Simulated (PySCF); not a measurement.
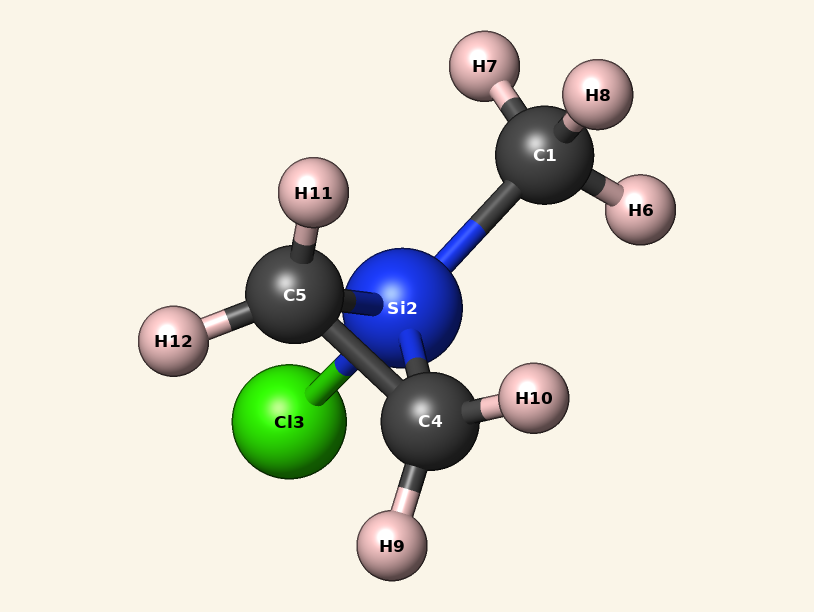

Every bond is drawn as one stick. Computed geometry: PBE0-D3(BJ)/def2-SVP optimisation. No frequency run is at hand to confirm it as a minimum. Level of theory: PBE0/6-31G (PySCF 2.14.0).

List the Mayer bond orders of C1–Si2, C1–H6, C1–H7, C1–H8, Si2–Cl3, Si2–C4, Si2–C5, C4–C5, C4–H9, C4–H10, C5–H11, C5–H12. Atoms whose distances differ by more than 0.02 Å in this geometry are listed apart.

```json
{"bond": "C1–Si2", "Mayer order": "0.91", "length (Å)": "1.858"}
{"bond": "C1–H6", "Mayer order": "0.92", "length (Å)": "1.100"}
{"bond": "C1–H7", "Mayer order": "0.92", "length (Å)": "1.100"}
{"bond": "C1–H8", "Mayer order": "0.92", "length (Å)": "1.101"}
{"bond": "Si2–Cl3", "Mayer order": "0.94", "length (Å)": "2.070"}
{"bond": "Si2–C4", "Mayer order": "0.89", "length (Å)": "1.841"}
{"bond": "Si2–C5", "Mayer order": "0.89", "length (Å)": "1.841"}
{"bond": "C4–C5", "Mayer order": "0.82", "length (Å)": "1.563"}
{"bond": "C4–H9", "Mayer order": "0.93", "length (Å)": "1.096"}
{"bond": "C4–H10", "Mayer order": "0.93", "length (Å)": "1.097"}
{"bond": "C5–H11", "Mayer order": "0.93", "length (Å)": "1.097"}
{"bond": "C5–H12", "Mayer order": "0.93", "length (Å)": "1.096"}
```

Timing: the PBE0/6-31G NMR shielding run behind this (12 atoms in its input) took 5.1 s on one thread of Arm Neoverse V2, with a peak memory of 0.55 GiB. The host was shared, so the time is rough.
